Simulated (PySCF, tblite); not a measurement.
# C₆H₁₃BOSi: geometry, infrared bands and NMR shifts

Aim: predict the infrared bands and NMR shifts of C₆H₁₃BOSi (`CC#CC[SiH2]BOCC`).

Programs: tblite 0.8.0 and PySCF 2.14.0, with density-fitted response routines of our own. Each step states its level of theory. These are calculated values for one molecule in the gas phase, unless marked as measured. Atoms are numbered from 0 throughout.

## 1. The starting structure

22 atoms, charge 0, multiplicity 1; geometry from: force field or distance geometry start.

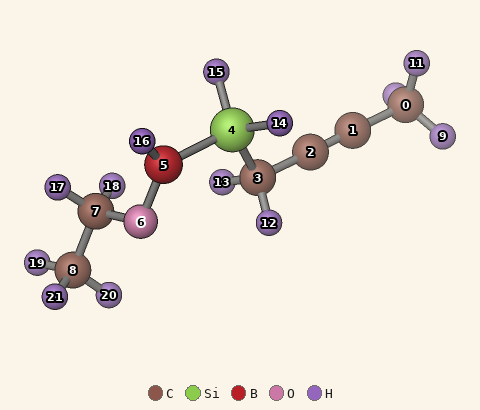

As it starts; carbon brown, silicon green, boron red, oxygen pink, hydrogen purple, atoms numbered; sticks join atoms by distance.

## 2. Optimising the geometry with GFN2-xTB

What the job is given:

```
{"job": {"kind": "relax", "xc": "GFN2-xTB", "basis": "xTB"}, "charge": 0, "multiplicity": 1}
C      4.810700    -1.543100     0.137100
C      3.388500    -1.156500     0.235000
C      2.241600    -0.851200     0.335400
C      0.822500    -0.460600     0.430100
Si     0.500300     1.047100    -0.596400
B     -1.365800     1.574300    -0.439700
O     -2.270100     0.817300     0.432000
C     -2.928500    -0.154200    -0.334500
C     -3.842200    -0.976600     0.566700
H      5.264100    -1.520100     1.148900
H      4.875800    -2.565500    -0.285100
H      5.324200    -0.828900    -0.526500
H      0.574400    -0.245000     1.508000
H      0.192600    -1.305600     0.079100
H      1.356800     2.158600    -0.141200
H      0.796400     0.750100    -1.999900
H     -1.748100     2.542600    -0.994900
H     -3.567700     0.312700    -1.125000
H     -2.212700    -0.860100    -0.809700
H     -4.373900    -1.742000    -0.026000
H     -3.251700    -1.472300     1.357300
H     -4.597700    -0.307200     1.048200
```

On the command line:

```sh
$ OMP_NUM_THREADS=1 python probes_run.py task.json out
```

The driver reads the jobs from task.json and runs them one after another.

What it wrote:

```text
step      E/eV     max force
  0    -718.89122    2.240
  1    -719.02158    4.222
  2    -719.12404    1.565
  3    -719.18196    0.476
  4    -719.20124    0.363
  5    -719.22512    0.336
  6    -719.23878    0.304
  7    -719.26002    0.260
  8    -719.27593    0.295
  9    -719.29306    0.355
 10    -719.30975    0.420
 11    -719.32897    0.479
 12    -719.35208    0.508
 13    -719.38416    0.489
 14    -719.43042    0.544
 15    -719.49434    0.740
 16    -719.56124    0.720
 17    -719.61162    0.526
 18    -719.64929    0.537
 19    -719.66498    0.842
 20    -719.70994    0.521
 21    -719.73895    0.392
 22    -719.77476    0.242
 23    -719.79268    0.270
 24    -719.80939    0.309
 25    -719.82599    0.309
 26    -719.84319    0.316
 27    -719.85920    0.355
 28    -719.87998    0.372
 29    -719.90306    0.343
 30    -719.92775    0.419
 31    -719.94944    0.398
 32    -719.96775    0.335
 33    -719.98083    0.273
 34    -719.99299    0.273
 35    -720.00791    0.381
 36    -720.02697    0.414
 37    -720.04227    0.352
 38    -720.05670    0.282
 39    -720.07010    0.284
 40    -720.08195    0.262
 41    -720.08972    0.275
 42    -720.09532    0.200
 43    -720.09887    0.138
 44    -720.10343    0.159
 45    -720.10625    0.115
 46    -720.10819    0.108
 47    -720.11005    0.129
 48    -720.11283    0.135
 49    -720.11666    0.160
 50    -720.12068    0.165
 51    -720.12401    0.135
 52    -720.12645    0.129
 53    -720.12816    0.111
 54    -720.12965    0.097
 55    -720.13148    0.119
 56    -720.13360    0.119
 57    -720.13567    0.099
 58    -720.13739    0.127
 59    -720.13903    0.125
 60    -720.14081    0.130
 61    -720.14292    0.123
 62    -720.14463    0.083
 63    -720.14579    0.080
 64    -720.14681    0.080
 65    -720.14820    0.085
 66    -720.14956    0.084
 67    -720.15073    0.095
 68    -720.15159    0.074
 69    -720.15281    0.075
 70    -720.15463    0.092
 71    -720.15693    0.108
 72    -720.15894    0.099
 73    -720.16073    0.088
 74    -720.16217    0.123
 75    -720.16343    0.087
 76    -720.16466    0.067
 77    -720.16560    0.073
 78    -720.16603    0.058
 79    -720.16683    0.049
 80    -720.16739    0.044
 81    -720.16776    0.035
 82    -720.16795    0.032
 83    -720.16809    0.022
 84    -720.16819    0.021
 85    -720.16826    0.024
 86    -720.16833    0.028
 87    -720.16845    0.027
 88    -720.16854    0.019
 89    -720.16861    0.018
 90    -720.16866    0.017
 91    -720.16873    0.023
 92    -720.16884    0.028
 93    -720.16899    0.027
 94    -720.16915    0.023
 95    -720.16928    0.025
 96    -720.16942    0.026
 97    -720.16958    0.035
 98    -720.16976    0.034
 99    -720.16993    0.029
100    -720.17005    0.026
101    -720.17019    0.027
102    -720.17038    0.037
103    -720.17067    0.044
104    -720.17100    0.047
105    -720.17131    0.042
106    -720.17158    0.041
107    -720.17183    0.037
108    -720.17200    0.167
109    -720.17230    0.044
110    -720.17257    0.065
111    -720.17300    0.057
112    -720.17322    0.037
113    -720.17357    0.031
114    -720.17382    0.037
115    -720.17406    0.040
116    -720.17433    0.038
117    -720.17463    0.031
118    -720.17488    0.031
119    -720.17505    0.028
120    -720.17521    0.027
121    -720.17537    0.027
122    -720.17558    0.027
123    -720.17582    0.034
124    -720.17606    0.039
125    -720.17626    0.029
126    -720.17639    0.021
127    -720.17649    0.018
128    -720.17658    0.021
129    -720.17666    0.021
130    -720.17673    0.016
131    -720.17677    0.013
132    -720.17683    0.017
133    -720.17688    0.019
134    -720.17693    0.014
135    -720.17697    0.012
136    -720.17700    0.014
137    -720.17704    0.016
138    -720.17710    0.018
139    -720.17717    0.018
140    -720.17727    0.019
141    -720.17738    0.023
142    -720.17751    0.026
143    -720.17765    0.027
144    -720.17781    0.030
145    -720.17796    0.028
146    -720.17809    0.022
147    -720.17821    0.025
148    -720.17835    0.030
149    -720.17855    0.033
150    -720.17881    0.047
151    -720.17911    0.063
152    -720.17939    0.055
153    -720.17961    0.037
154    -720.17975    0.030
155    -720.17987    0.038
156    -720.17999    0.048
157    -720.18012    0.044
158    -720.18027    0.029
159    -720.18042    0.030
160    -720.18055    0.028
161    -720.18065    0.029
162    -720.18072    0.024
163    -720.18077    0.018
164    -720.18081    0.014
165    -720.18083    0.017
166    -720.18086    0.015
167    -720.18089    0.013
168    -720.18091    0.016
169    -720.18094    0.016
170    -720.18097    0.016
171    -720.18101    0.016
172    -720.18104    0.012
173    -720.18108    0.015
174    -720.18112    0.019
175    -720.18117    0.021
176    -720.18124    0.019
177    -720.18132    0.019
178    -720.18140    0.018
179    -720.18147    0.017
180    -720.18155    0.023
181    -720.18170    0.037
182    -720.18195    0.048
183    -720.18225    0.046
184    -720.18248    0.028
185    -720.18260    0.028
186    -720.18269    0.026
187    -720.18276    0.026
188    -720.18289    0.021
189    -720.18297    0.024
190    -720.18303    0.021
191    -720.18307    0.013
192    -720.18310    0.010
193    -720.18313    0.012
194    -720.18315    0.014
195    -720.18317    0.011
196    -720.18319    0.012
197    -720.18321    0.012
198    -720.18324    0.022
199    -720.18329    0.030
200    -720.18335    0.029
201    -720.18342    0.020
202    -720.18350    0.020
203    -720.18358    0.029
204    -720.18371    0.034
205    -720.18387    0.033
206    -720.18403    0.024
207    -720.18418    0.025
208    -720.18434    0.035
209    -720.18467    0.044
210    -720.18498    0.035
211    -720.18529    0.039
212    -720.18551    0.045
213    -720.18571    0.053
214    -720.18598    0.037
215    -720.18625    0.118
216    -720.18624    0.084
217    -720.18648    0.045
218    -720.18658    0.027
219    -720.18672    0.028
220    -720.18690    0.026
221    -720.18698    0.022
222    -720.18707    0.016
223    -720.18713    0.016
224    -720.18720    0.021
225    -720.18725    0.017
226    -720.18730    0.017
227    -720.18735    0.013
228    -720.18739    0.019
229    -720.18743    0.019
230    -720.18746    0.017
231    -720.18749    0.011
232    -720.18751    0.012
233    -720.18753    0.014
234    -720.18755    0.013
235    -720.18757    0.011
236    -720.18758    0.009
```

The steps of the relaxation: (not every step is listed)

| step | energy from step 0 (eV) | largest force (eV/Å) |
| --- | --- | --- |
| 0 | 0.0000 | 2.2398 |
| 1 | -0.1304 | 4.2218 |
| 2 | -0.2328 | 1.5652 |
| 3 | -0.2907 | 0.4757 |
| 4 | -0.3100 | 0.3628 |
| 5 | -0.3339 | 0.3364 |
| 6 | -0.3476 | 0.3036 |
| 7 | -0.3688 | 0.2601 |
| 8 | -0.3847 | 0.2946 |
| 30 | -1.0365 | 0.4187 |
| 52 | -1.2352 | 0.1286 |
| 74 | -1.2709 | 0.1234 |
| 96 | -1.2782 | 0.0261 |
| 118 | -1.2837 | 0.0311 |
| 140 | -1.2861 | 0.0193 |
| 162 | -1.2895 | 0.0243 |
| 184 | -1.2913 | 0.0285 |
| 206 | -1.2928 | 0.0244 |
| 228 | -1.2962 | 0.0191 |
| 231 | -1.2963 | 0.0111 |
| 232 | -1.2963 | 0.0116 |
| 233 | -1.2963 | 0.0137 |
| 234 | -1.2963 | 0.0127 |
| 235 | -1.2964 | 0.0106 |
| 236 | -1.2964 | 0.0095 |

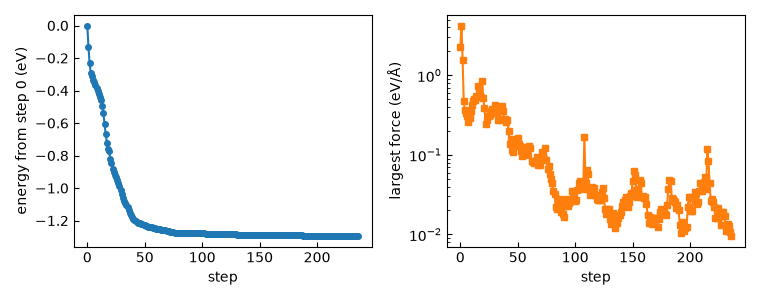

Energy and largest force along the relaxation.

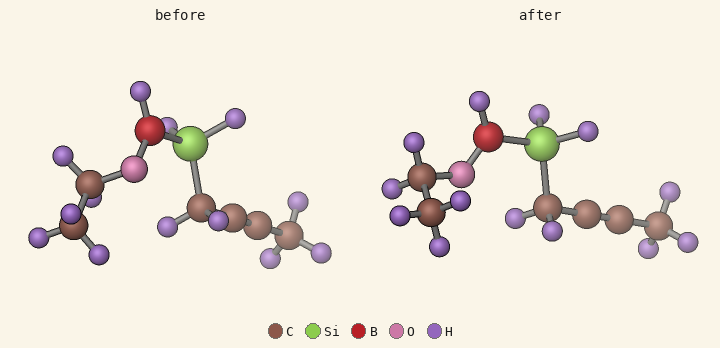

Before and after, at one scale.

Close pairs (by a distance rule), those that changed most:

| bond | before (Å) | after (Å) | change (Å) |
| --- | --- | --- | --- |
| B5–O6 | 1.467 | 1.326 | -0.141 |
| C3–Si4 | 1.852 | 1.922 | +0.069 |
| C3–H12 | 1.127 | 1.094 | -0.033 |
| C2–C3 | 1.475 | 1.442 | -0.033 |
| C8–H21 | 1.118 | 1.088 | -0.030 |
| C0–C1 | 1.477 | 1.450 | -0.027 |
| Si4–B5 | 1.945 | 1.968 | +0.022 |
| C7–H17 | 1.119 | 1.098 | -0.021 |

The next job starts from the end point, and lists it.

## 3. Infrared spectrum with GFN2-xTB

What the job is given:

```
{"job": {"kind": "ir", "xc": "GFN2-xTB", "basis": "xTB"}, "charge": 0, "multiplicity": 1}
C      5.131149    -1.233293     0.411510
C      3.693249    -1.102853     0.280903
C      2.504031    -0.991950     0.175253
C      1.074304    -0.855739     0.047456
Si     0.549006     0.880699    -0.586094
B     -1.407913     1.016563    -0.739038
O     -2.100620    -0.089372    -0.504134
C     -3.506808    -0.205414    -0.538379
C     -4.038191    -0.543728     0.849125
H      5.421189    -1.145526     1.458953
H      5.457520    -2.204167     0.037262
H      5.631609    -0.450067    -0.158510
H      0.612237    -1.047972     1.019767
H      0.705052    -1.621678    -0.639739
H      1.162765     1.855324     0.340602
H      1.283754     1.095432    -1.850584
H     -1.977639     2.020085    -1.028959
H     -3.955899     0.728273    -0.901909
H     -3.748819    -1.011728    -1.240738
H     -5.115725    -0.678679     0.810541
H     -3.578659    -1.460195     1.211177
H     -3.806003     0.259880     1.544684
```

What it wrote:

```text
mode    cm-1     km/mol
  1      10.3      0.01
  2      22.9      0.02
  3      28.9      0.30
  4      44.6      0.48
  5      79.1      0.49
  6      93.2      0.78
  7     118.6      0.38
  8     186.1      1.38
  9     216.3      4.58
 10     240.0      3.79
 11     252.5      3.50
 12     298.8      0.05
 13     332.9      0.19
 14     374.6      8.67
 15     389.8     13.91
 16     435.9     19.83
 17     565.5      2.04
 18     639.5    109.51
 19     708.4     44.73
 20     746.1    149.98
 21     755.5     65.29
 22     762.8      6.42
 23     812.5     51.32
 24     824.7    237.30
 25     836.8     14.54
 26     892.5      7.30
 27    1025.5      9.62
 28    1029.0      6.53
 29    1051.0     46.83
 30    1097.0     31.83
 31    1104.9      3.57
 32    1121.1      0.80
 33    1161.5     39.02
 34    1187.0      3.85
 35    1236.5    119.12
 36    1249.8     12.46
 37    1318.9    124.04
 38    1347.5     65.44
 39    1392.6      0.70
 40    1401.6      4.95
 41    1439.2      0.83
 42    1465.5      3.54
 43    1466.3      3.26
 44    1472.6      0.14
 45    1480.3      4.31
 46    1494.1      3.05
 47    2135.6    510.63
 48    2154.7    208.59
 49    2414.3      5.28
 50    2456.4    233.28
 51    2896.8     55.17
 52    2927.0     38.82
 53    2933.7     42.05
 54    2950.4     51.51
 55    2990.3     34.83
 56    2991.7     33.49
 57    3001.6     47.81
 58    3037.0     26.69
 59    3045.3     14.85
 60    3047.0     37.30
```

Which atoms move in the most intense modes:

| cm⁻¹ | km/mol | atoms |
| --- | --- | --- |
| 640 | 109.5 | B5 22 %, H15 15 %, H14 15 %, C3 12 % |
| 746 | 150.0 | B5 28 %, Si4 24 %, H14 14 %, H16 11 % |
| 825 | 237.3 | H14 47 %, H15 47 % |
| 1236 | 119.1 | C3 35 %, C1 18 %, C2 18 % |
| 1319 | 124.0 | H17 37 %, B5 20 %, O6 18 %, C7 15 % |
| 2136 | 510.6 | H14 49 %, H15 47 % |
| 2155 | 208.6 | H15 50 %, H14 48 % |
| 2456 | 233.3 | H16 93 % |

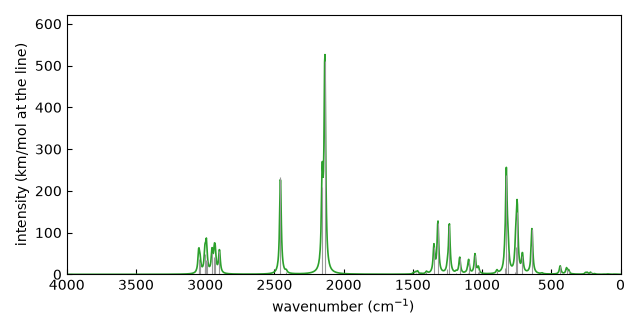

The infrared spectrum from these modes, unscaled. Lines are broadened to a width of 14 cm⁻¹ (Lorentzian).

## 4. Shielding tensors: PBE0/pcSseg-1

Same as in step 3 but for these lines:

```diff
@@ -1,2 +1,2 @@
-{"job": {"kind": "ir", "xc": "GFN2-xTB", "basis": "xTB"}, "charge": 0, "multiplicity": 1}
+{"job": {"kind": "nmr", "xc": "PBE0", "basis": "pcSseg-1"}, "charge": 0, "multiplicity": 1}
 C      5.131149    -1.233293     0.411510
```

Method: GIAO PBE0/pcSseg-1 NMR shielding, non-relativistic, gas phase.

What it wrote:

```text
coarse grid: 18376 points
cycle   1  E = -625.2557824891  dE =  9.101e-01  |g| = 6.529e-01  |ddm| = 4.487e+00
cycle   2  E = -625.1683193987  dE =  8.746e-02  |g| = 9.507e-01  |ddm| = 1.629e+00
cycle   3  E = -625.3444061720  dE = -1.761e-01  |g| = 1.622e-01  |ddm| = 9.894e-01
cycle   4  E = -625.3495276243  dE = -5.121e-03  |g| = 3.561e-02  |ddm| = 1.622e-01
cycle   5  E = -625.3497962732  dE = -2.686e-04  |g| = 1.455e-02  |ddm| = 4.626e-02
cycle   6  E = -625.3498330718  dE = -3.680e-05  |g| = 8.077e-03  |ddm| = 1.608e-02
cycle   7  E = -625.3498487964  dE = -1.572e-05  |g| = 1.211e-03  |ddm| = 6.688e-03
cycle   8  E = -625.3498491859  dE = -3.895e-07  |g| = 1.496e-04  |ddm| = 1.484e-03
final grid: 171432 points
cycle   9  E = -625.4137771033  dE = -4.494e-05  |g| = 1.096e-02  |ddm| = 5.374e-02
cycle  10  E = -625.4137588051  dE =  1.830e-05  |g| = 1.517e-02  |ddm| = 1.778e-02
cycle  11  E = -625.4138020222  dE = -4.322e-05  |g| = 2.081e-03  |ddm| = 1.074e-02
cycle  12  E = -625.4138029473  dE = -9.252e-07  |g| = 2.359e-04  |ddm| = 2.106e-03
cycle  13  E = -625.4138029567  dE = -9.327e-09  |g| = 1.286e-04  |ddm| = 3.111e-04
cycle  14  E = -625.4138029599  dE = -3.222e-09  |g| = 6.672e-05  |ddm| = 1.498e-04
cycle  15  E = -625.4138029610  dE = -1.064e-09  |g| = 1.359e-05  |ddm| = 5.771e-05
cycle  16  E = -625.4138029610  dE = -4.434e-11  |g| = 1.851e-06  |ddm| = 1.318e-05
converged SCF energy = -625.4138029610

GIAO shielding tensors (ppm)
atom      isotropic    diamagn.    paramagn.     s11        s22        s33       span
  0 C      181.753     253.356     -71.603    174.287    174.669    196.302     22.015
  1 C      107.340     270.252    -162.912     22.522     29.808    269.690    247.168
  2 C      102.688     259.103    -156.415     10.889     20.050    277.125    266.236
  3 C      187.957     257.814     -69.857    176.630    181.783    205.458     28.828
  4 Si     418.985     883.661    -464.675    377.445    395.409    484.101    106.656
  5 B       42.319     200.841    -158.522    -14.662     44.358     97.262    111.924
  6 O       61.763     404.271    -342.508   -144.122    -11.415    340.827    484.949
  7 C      109.013     239.625    -130.611     72.672     88.489    165.879     93.207
  8 C      165.592     246.851     -81.259    147.426    164.782    184.569     37.143
  9 H       29.790      28.433       1.357     24.606     28.091     36.672     12.065
 10 H       29.801      26.574       3.227     24.504     28.047     36.852     12.348
 11 H       29.751      29.333       0.418     24.324     28.400     36.531     12.207
 12 H       30.132      34.125      -3.994     23.841     30.042     36.511     12.670
 13 H       30.057      32.987      -2.930     23.781     30.036     36.353     12.572
 14 H       27.773      31.452      -3.678     24.636     26.708     31.976      7.340
 15 H       27.762      31.200      -3.438     24.635     26.689     31.962      7.326
 16 H       25.487      32.431      -6.944     23.118     25.704     27.638      4.519
 17 H       27.525      27.910      -0.385     23.825     27.817     30.935      7.111
 18 H       26.956      27.984      -1.028     22.831     26.956     31.082      8.251
 19 H       30.586      24.832       5.755     26.854     27.418     37.487     10.634
 20 H       29.903      30.234      -0.331     26.492     28.619     34.598      8.106
 21 H       30.461      29.934       0.527     27.257     28.822     35.303      8.046
```

It took 23 s on 1 thread of AMD EPYC 9R45, shared host; peak memory 1 GiB.

The references, computed at this level on geometries of the same kind, shield at (ppm): ¹H TMS 31.72, ¹³C TMS 186.9, ²⁹Si TMS 349.2, ¹⁷O H2O 336.1, ¹¹B BF3·OEt2 100.1. Their shielding less the atom's gives the shift. The references are single molecules in the gas phase, so shifts against H2O, NH3, PH3, H3PO4 or CFCl3 are not on the usual liquid scales and can be off by tens of ppm. Atoms listed in one row are averaged.

| atoms | environment | σ (ppm) | δ (ppm) | δ scaled to CDCl3 |
| --- | --- | --- | --- | --- |
| C2 | alkyne carbon | 102.7 | 84.2 | 80.3 |
| C1 | alkyne carbon | 107.3 | 79.6 | 75.8 |
| C7 | sp3 CH2 bonded to O | 109.0 | 77.9 | 74.1 |
| C8 | methyl carbon | 165.6 | 21.3 | 18.9 |
| C0 | propargylic methyl carbon | 181.8 | 5.2 | 3.1 |
| C3 | propargylic sp3 CH2 bonded to Si | 188.0 | -1.0 | -2.9 |
| H16 | hydrogen on a boron bonded to O, Si | 25.49 | 6.23 | – |
| H17, H18 | hydrogen on an sp3 CH2 bonded to O | 27.24 | 4.48 | 4.33 |
| H14, H15 | hydrogen on a silicon bonded to C, B | 27.77 | 3.95 | – |
| H9, H10, H11 | hydrogen on a propargylic methyl carbon | 29.78 | 1.94 | 1.93 |
| H12, H13 | hydrogen on a propargylic sp3 CH2 bonded to Si | 30.09 | 1.62 | 1.64 |
| H19, H20, H21 | hydrogen on a methyl carbon | 30.32 | 1.40 | 1.43 |
| Si4 | silicon bonded to C, B, 2 H | 419.0 | -69.8 | – |
| B5 | boron bonded to O, Si, H | 42.3 | 57.7 | – |
| O6 | oxygen bonded to C, B | 61.8 | 274.3 | – |

The scaled column applies a straight-line fit of computed shieldings to shifts measured in CDCl3 (root-mean-square error 0.16 ppm for H, 1.9 ppm for C).

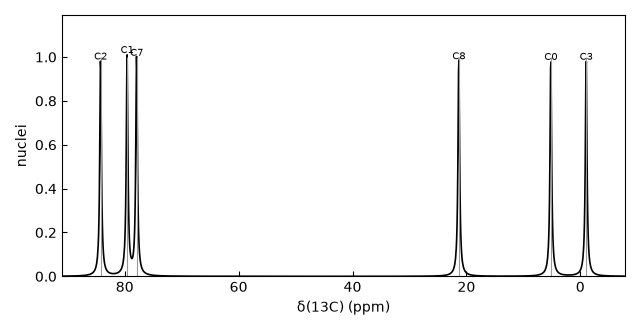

¹³C lines at the computed shifts, without couplings. Lines are broadened to a width of 0.34 ppm (Lorentzian).

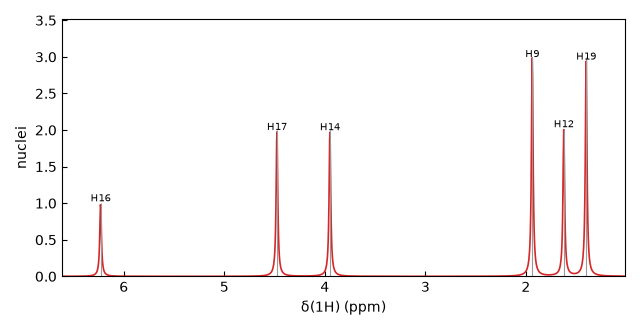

¹H lines at the computed shifts, without couplings. Lines are broadened to a width of 0.02 ppm (Lorentzian).

Charges from the same density, by scheme (e):

| atoms | Mulliken | IAO | Hirshfeld | ESP fit |
| --- | --- | --- | --- | --- |
| C0 | -0.19 | -0.43 | -0.10 | -0.57 |
| C1 | -0.32 | -0.08 | -0.07 | 0.15 |
| C2 | -0.03 | -0.07 | -0.07 | -0.38 |
| C3 | -0.51 | -0.54 | -0.15 | 0.05 |
| Si4 | 0.48 | 0.60 | 0.26 | 0.25 |
| B5 | 0.12 | -0.01 | 0.10 | 0.29 |
| O6 | -0.47 | -0.33 | -0.13 | -0.42 |
| C7 | 0.03 | -0.04 | 0.02 | 0.33 |
| C8 | -0.30 | -0.43 | -0.12 | -0.41 |

Hirshfeld charges:

C0 -0.10; C1 -0.07; C2 -0.07; C3 -0.15; Si4 0.26; B5 0.10; O6 -0.13; C7 0.02; C8 -0.12; H9 0.06; H10 0.05; H11 0.06; H12 0.05; H13 0.05; H14 -0.08; H15 -0.08; H16 -0.07; H17 0.04; H18 0.05; H19 0.05; H20 0.05; H21 0.04

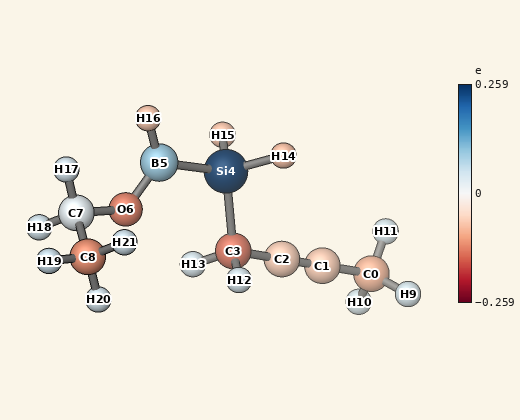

Hirshfeld charges, as colours on the atoms.

Mayer bond orders: C0–C1 1.23, C1–C2 2.58, C2–C3 1.16, C3–Si4 0.86, Si4–B5 0.93, B5–O6 1.29, O6–C7 0.84, C7–C8 1.06.

## 5. Summary of results

| quantity | value |
| --- | --- |
| strongest single infrared mode (GFN2-xTB) | 2136 cm⁻¹, 511 km/mol |
| zero-point energy (GFN2-xTB) | 107.5 kcal/mol |
| ¹³C shifts against TMS (PBE0/pcSseg-1) | 84.2, 79.6, 77.9, 21.3, 5.2, -1.0 ppm |
| ¹H shifts against TMS (PBE0/pcSseg-1, means over atoms taken as alike) | 6.23, 4.48, 3.95, 1.94, 1.62, 1.40 ppm |
| ²⁹Si shifts against TMS (PBE0/pcSseg-1) | -69.8 ppm |
| ¹¹B shifts against BF3·OEt2 (PBE0/pcSseg-1) | 57.7 ppm |
| ¹⁷O shifts against H2O (PBE0/pcSseg-1) | 274.3 ppm |

In words: Relaxing lowered the energy by 1.296 eV in 236 steps; the close pair that moved most is B5–O6, from 1.467 to 1.326 Å. All 60 modes are real, so the xTB geometry is a minimum. The strongest single mode, at 2136 cm⁻¹, moves mainly H14 and H15. Unscaled tight-binding wavenumbers are off by several per cent, some by more. Its intensities can rank the bands wrongly. At PBE0/pcSseg-1: The widest tensor belongs to O6: span 485 ppm, with a paramagnetic part of -343 ppm.
